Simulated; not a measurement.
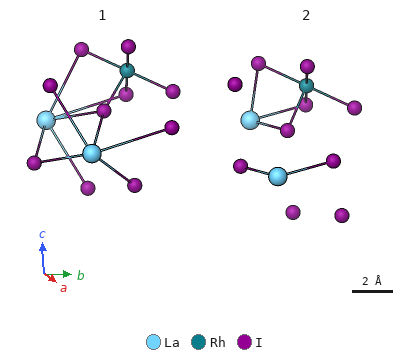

Two geometries of solid LaRhI$_{6}$ (built on the KCrF6-148 type type), drawn at one scale. One is the start of a relaxation, the other its converged end. The picture is a ball-and-stick view of the atoms within 5.0 Å of the atom that moves most (axes of the cell of the calculation), seen slightly off an axis.

Computed with DFT, PBEsol, plane waves, PAW. (plane-wave cutoff 420 eV; k-point mesh 4 × 4 × 4; occupations fermi dirac; smearing width 0.03 eV; no spin polarisation; cell and atoms relaxed; force threshold 0.01 eV/Å; at most 120 steps)

> Which one is relaxed?

Structure 2 is the relaxed one. The largest moves relative to the cell, 0.57 Å, are those of I atoms. La and Rh stay in place. The volume changes by −1.0 %, with a = b = c 7.066 → 7.734 Å (+9.5 %), α 98.0° → 110.8°, β 98.0° → 110.8°, γ 98.0° → 110.8°. Some distances before and after: I–La 4.255 → 3.124 Å, I–La 4.072 → 5.191 Å, I–Rh 2.593 → 2.684 Å. Among the angles between lasting bonds that change: I–La–I 129.0° → 102.5°, La–I–Rh 95.5° → 76.5°, I–Rh–I 89.9° → 93.5°. The space group stays R-3 (No. 148). After 17 accepted moves (20 points after the start) the energy has fallen by 528 meV per atom. Largest force component: 0.98 eV/Å at the start, 0.0014 eV/Å at the end. Pressure: −2.34 GPa at the start and −0.01 GPa at the end. The line search rejected the trial step at point 11 of the run, counted from 0. At 2 points the geometry stayed and the basis and grid were re-selected for the new cell (energy shift of 6.4 meV per atom at most each time).

Run time: the PBEsol relaxation behind this (8 atoms in its input) needed 1.9 min on 4 threads of Intel Xeon Platinum 8375C (Ice Lake), with a peak memory of 1.2 GiB. The command was `dft run input.yaml --threads 4 --pin off --max-ram 4608MiB --backend cpu --events-out ev --progress --plain --runs-dir out`. The host was shared with other jobs. The program was a development build.
